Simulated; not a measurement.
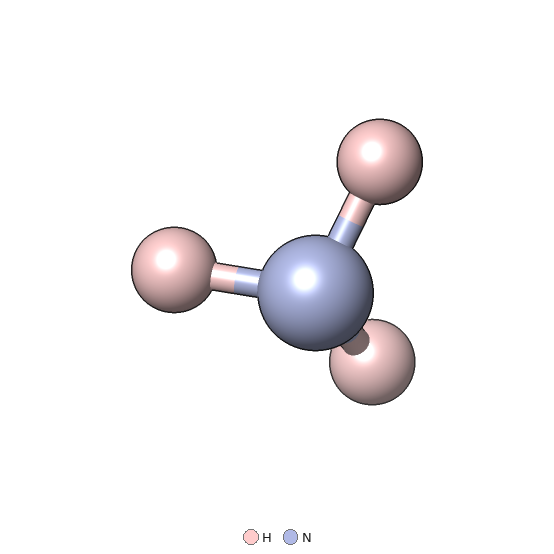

A ball-and-stick model of a molecule.

Computed geometry: PBE0-D4/def2-TZVP optimisation.

Description:

The molecule is NH3. The point group is C3v. Coordination: 1 N trigonal pyramidal.

Run time: a run of the PBE0-D4/def2-TZVP relaxation behind this (4 atoms in its input) took 0.8 s on 4 threads of Arm Neoverse V1. The host was shared with other jobs. The program was a development build.
